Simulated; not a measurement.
## Geometry relaxation of SnHOF

SnHOF, computed with B3LYP/def2-SVP, RKS, core potentials def2-SVP.

Figures and captions count atoms from 1; the log counts them from 0 in places.

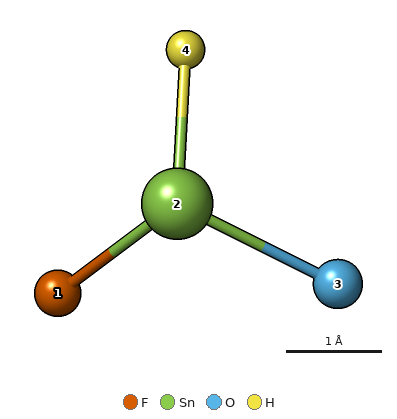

**Figure 1.** The input geometry (ball-and-stick view, seen at a tilt; atoms are numbered from 1 in the order of the input). Sticks mark near contacts. Bond lengths as drawn: F–Sn 1.93 Å, H–Sn 1.74 Å and O–Sn 1.95 Å.

### The input
```yaml
crystal:
  periodic: [false, false, false]
  atoms:
    - {symbol: F, position_ang: [-1.607300, 1.731700, 1.020300]}
    - {symbol: Sn, position_ang: [-0.420700, 1.874500, -0.493500]}
    - {symbol: O, position_ang: [0.210000, 0.039300, -0.694400]}
    - {symbol: H, position_ang: [-1.435700, 2.176300, -1.877100]}
basis:
  gaussian:
    orbitals: def2-SVP
magnetization:
  spin_polarized: false
relax: {}
hamiltonian:
  xc: {name: B3LYP}
```

Run on 1 thread of Arm Neoverse V1, 24 GiB of memory available, shared host.

Launched with:
```bash
dft run in.yaml --threads 1 --pin off --max-ram 3480MiB --events-out events.jsonl --progress --plain --runs-dir runs
```

### The program's output
```
The last accepted step is kept in runs//last_step.txt (removed where the run ends without a failure and the disk answers)
Functional definition: B3LYP
  name "B3LYP"
  parameter a0 = 0.2
  parameter ax = 0.72
  parameter ac = 0.81
  exchange = (1 - a0 - ax)*slater_x + ax*b88_x + a0*exact_x
  correlation = (1 - ac)*vwn_rpa_c + ac*lyp_c
706 factors; integrals over basis functions are off by at most 2.4e-4 eV
mean field evaluation 1: about -10592.3090 eV, gradient 7.9e1 eV
mean field evaluation 2: about -10397.6665 eV, gradient 2.0e2 eV
mean field evaluation 4: about -10604.7950 eV, gradient 3.7e1 eV
mean field evaluation 8: about -10607.1456 eV, gradient 1.1e-1 eV
mean field evaluation 16: about -10607.1701 eV, gradient 3.5e-4 eV
mean field -10607.17012259 eV, -389.8063122070 hartree, gradient 2.0e-5 eV, S^2 0.000000; 0 other end points of the search recorded, 0 dependent functions left out
the calculation of the forces begins
reference -10607.17032489 eV, -389.8063196415 hartree; 20, 20 occupied and 39, 39 virtual orbitals, 706 factors
relax step   1: F+E_penalty+E_count = -10607.17012259 eV  Δ(F+E_penalty+E_count) = +0.000e0 eV  max|allowed force component| = 2.919e0 eV/Å  Δτ_max = 0.0000 Å  (31 SCF iters, accepted)
these checks for a lower state are left out or cut short: starts, cluster_reference, orbital_swaps, neighbouring_geometries, increment
706 factors; integrals over basis functions are off by at most 2.3e-4 eV
mean field -10607.72233270 eV, -389.8266055545 hartree, gradient 1.6e-5 eV, S^2 0.000000; 0 other end points of the search recorded, 0 dependent functions left out
the calculation of the forces begins
reference -10607.72253779 eV, -389.8266130913 hartree; 20, 20 occupied and 39, 39 virtual orbitals, 706 factors
relax step   2: F+E_penalty+E_count = -10607.72233270 eV  Δ(F+E_penalty+E_count) = -5.522e-1 eV  max|allowed force component| = 1.932e0 eV/Å  Δτ_max = 0.1948 Å  (37 SCF iters, accepted)
these checks for a lower state are left out or cut short: starts, cluster_reference, orbital_swaps, neighbouring_geometries, increment
706 factors; integrals over basis functions are off by at most 2.0e-4 eV
mean field evaluation 32: about -10608.0287 eV, gradient 4.1e-2 eV
mean field -10608.04786459 eV, -389.8385686306 hartree, gradient 1.2e-5 eV, S^2 0.000000; 0 other end points of the search recorded, 0 dependent functions left out
the calculation of the forces begins
reference -10608.04807206 eV, -389.8385762550 hartree; 20, 20 occupied and 39, 39 virtual orbitals, 706 factors
relax step   3: F+E_penalty+E_count = -10608.04786459 eV  Δ(F+E_penalty+E_count) = -3.255e-1 eV  max|allowed force component| = 1.128e0 eV/Å  Δτ_max = 0.1948 Å  (36 SCF iters, accepted)
these checks for a lower state are left out or cut short: starts, cluster_reference, orbital_swaps, neighbouring_geometries, increment
706 factors; integrals over basis functions are off by at most 2.2e-4 eV
mean field -10608.16904028 eV, -389.8430217549 hartree, gradient 5.2e-6 eV, S^2 0.000000; 0 other end points of the search recorded, 0 dependent functions left out
the calculation of the forces begins
reference -10608.16924502 eV, -389.8430292790 hartree; 20, 20 occupied and 39, 39 virtual orbitals, 706 factors
relax step   4: F+E_penalty+E_count = -10608.16904028 eV  Δ(F+E_penalty+E_count) = -1.212e-1 eV  max|allowed force component| = 7.310e-1 eV/Å  Δτ_max = 0.1955 Å  (37 SCF iters, accepted)
these checks for a lower state are left out or cut short: starts, cluster_reference, orbital_swaps, neighbouring_geometries, increment
706 factors; integrals over basis functions are off by at most 2.1e-4 eV
mean field -10608.19317146 eV, -389.8439085595 hartree, gradient 6.6e-6 eV, S^2 0.000000; 0 other end points of the search recorded, 0 dependent functions left out
the calculation of the forces begins
reference -10608.19337558 eV, -389.8439160607 hartree; 20, 20 occupied and 39, 39 virtual orbitals, 706 factors
relax step   5: F+E_penalty+E_count = -10608.19317146 eV  Δ(F+E_penalty+E_count) = -2.413e-2 eV  max|allowed force component| = 2.181e-1 eV/Å  Δτ_max = 0.0395 Å  (32 SCF iters, accepted)
these checks for a lower state are left out or cut short: starts, cluster_reference, orbital_swaps, neighbouring_geometries, increment
706 factors; integrals over basis functions are off by at most 2.1e-4 eV
mean field -10608.19450412 eV, -389.8439575338 hartree, gradient 4.9e-6 eV, S^2 0.000000; 0 other end points of the search recorded, 0 dependent functions left out
the calculation of the forces begins
reference -10608.19470847 eV, -389.8439650438 hartree; 20, 20 occupied and 39, 39 virtual orbitals, 706 factors
relax step   6: F+E_penalty+E_count = -10608.19450412 eV  Δ(F+E_penalty+E_count) = -1.333e-3 eV  max|allowed force component| = 7.968e-2 eV/Å  Δτ_max = 0.0169 Å  (32 SCF iters, accepted)
these checks for a lower state are left out or cut short: starts, cluster_reference, orbital_swaps, neighbouring_geometries, increment
706 factors; integrals over basis functions are off by at most 2.1e-4 eV
mean field evaluation 64: about -10608.1947 eV, gradient 1.1e-5 eV
mean field -10608.19469995 eV, -389.8439647305 hartree, gradient 1.0e-5 eV, S^2 0.000000; 0 other end points of the search recorded, 0 dependent functions left out
the calculation of the forces begins
reference -10608.19490425 eV, -389.8439722385 hartree; 20, 20 occupied and 39, 39 virtual orbitals, 706 factors
relax step   7: F+E_penalty+E_count = -10608.19469995 eV  Δ(F+E_penalty+E_count) = -1.958e-4 eV  max|allowed force component| = 1.963e-3 eV/Å  Δτ_max = 0.0037 Å  (25 SCF iters, accepted)
```

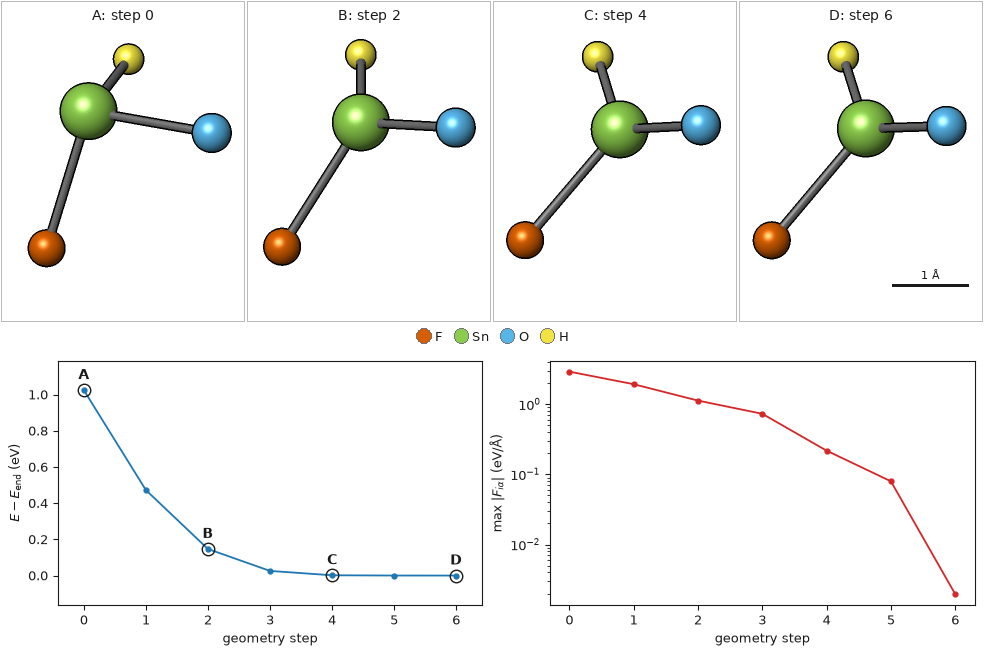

**Figure 2.** Frames of the relaxation (ball-and-stick view, seen at a tilt) above the curves, on which the letters mark them (the first geometry is step 0 here and step 1 in the log).

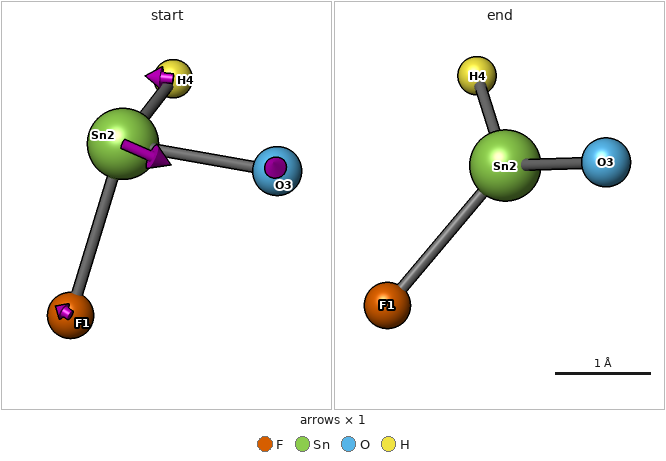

**Figure 3.** Before (left) and after (right) the relaxation, at one scale (ball-and-stick view, seen at a tilt). The pink arrows give the displacements, at true length. The atom that moves furthest after the best rigid fit is Sn2 (0.59 Å). Largest moves by element: Sn 0.59 Å, H 0.31 Å, O 0.31 Å, F 0.21 Å. Distances before and after: Sn2–O3 1.951 → 1.842 Å, Sn2–H4 1.742 → 1.711 Å, F1–Sn2 1.929 → 1.949 Å. Among the angles that change: O3–Sn2–H4 105.6° → 139.2°, F1–Sn2–O3 102.1° → 120.3°, F1–Sn2–H4 106.1° → 100.5°. After 6 geometry steps the energy has fallen by 1.025 eV. Largest force component: 2.9 eV/Å at the start, 0.002 eV/Å at the end. (Atoms are counted from 1 in the order of the input.)

```
706 factors; integrals over basis functions are off by at most 2.1e-4 eV
mean field -10608.19469995 eV, -389.8439647305 hartree, gradient 1.0e-5 eV, S^2 0.000000; 1 other end points of the search recorded, 0 dependent functions left out
the calculation of the forces begins
reference -10608.19490425 eV, -389.8439722385 hartree; 20, 20 occupied and 39, 39 virtual orbitals, 706 factors
Total energy: -10608.19490425 eV, -389.8439722385 hartree
Atom 0 at    -1.603941     1.940857     0.998805 Å, force     0.000726    -0.000845     0.000036 eV/Å
Atom 1 at    -0.721741     1.389524    -0.648859 Å, force     0.000177     0.000053    -0.000399 eV/Å
Atom 2 at     0.514603     0.023971    -0.629148 Å, force     0.000633    -0.001172     0.001644 eV/Å
Atom 3 at    -1.442620     2.467447    -1.765498 Å, force    -0.001536     0.001963    -0.001281 eV/Å
Dipole moment:    -0.314692     0.478206    -0.518164 e Å
```

### Trajectory as extended XYZ (Å, eV, eV/Å), 7 frames, from step=1 to step=7
```
4
Properties=species:S:1:pos:R:3:forces:R:3 step=1 energy=-10607.17012
F    -1.6073    1.7317    1.0203   -0.2870   0.5774   0.5378
Sn   -0.4207    1.8745   -0.4935   -0.0468  -2.9190  -0.8544
O     0.2100    0.0393   -0.6944    0.1936   1.6953   0.1776
H    -1.4357    2.1763   -1.8771    0.1402   0.6463   0.1390
4
Properties=species:S:1:pos:R:3:forces:R:3 step=2 energy=-10607.72233
F    -1.6292    1.8115    1.0668    0.2389   0.3943  -0.2419
Sn   -0.5083    1.7068   -0.5398   -0.4964  -1.9316  -0.2740
O     0.3324    0.0138   -0.6846    0.0439   1.1019   0.1705
H    -1.4486    2.2896   -1.8872    0.2135   0.4354   0.3454
4
Properties=species:S:1:pos:R:3:forces:R:3 step=3 energy=-10608.04787
F    -1.6209    1.8708    1.0600    0.2796   0.1695  -0.4159
Sn   -0.6039    1.5461   -0.5942   -1.1279   0.1089   0.1464
O     0.4109    0.0317   -0.6617    0.7573  -0.5625   0.0538
H    -1.4398    2.3732   -1.8489    0.0910   0.2841   0.2157
4
Properties=species:S:1:pos:R:3:forces:R:3 step=4 energy=-10608.16904
F    -1.6079    1.9337    1.0355    0.2212  -0.1018  -0.5112
Sn   -0.7273    1.4044   -0.6481    0.3684  -0.5415   0.3597
O     0.5234    0.0112   -0.6301   -0.6416   0.7310  -0.0210
H    -1.4418    2.4725   -1.8020    0.0521  -0.0877   0.1725
4
Properties=species:S:1:pos:R:3:forces:R:3 step=5 energy=-10608.19317
F    -1.6098    1.9477    0.9986   -0.0369   0.0123   0.1061
Sn   -0.7218    1.3851   -0.6364   -0.0184   0.0815  -0.2181
O     0.5183    0.0232   -0.6401    0.0119  -0.0237   0.0332
H    -1.4403    2.4658   -1.7669    0.0435  -0.0702   0.0788
4
Properties=species:S:1:pos:R:3:forces:R:3 step=6 energy=-10608.19450
F    -1.6027    1.9391    1.0001    0.0163  -0.0067  -0.0421
Sn   -0.7223    1.3915   -0.6520    0.0303  -0.0556   0.0797
O     0.5136    0.0243   -0.6271   -0.0236   0.0283  -0.0062
H    -1.4423    2.4669   -1.7657   -0.0230   0.0340  -0.0313
4
Properties=species:S:1:pos:R:3:forces:R:3 step=7 energy=-10608.19470
F    -1.6039    1.9409    0.9988    0.0007  -0.0008   0.0000
Sn   -0.7217    1.3895   -0.6489    0.0002   0.0001  -0.0004
O     0.5146    0.0240   -0.6291    0.0006  -0.0012   0.0016
H    -1.4426    2.4674   -1.7655   -0.0015   0.0020  -0.0013
```

### Results in brief

```tsv
quantity	value
outcome	converged
total energy	−389.843972 hartree
basis functions	59
largest force	0.003 eV/Å
SCF solution under orbital rotations	stable
dipole moment	3.71 D
wall time	17 s
peak memory	0.13 GiB
```
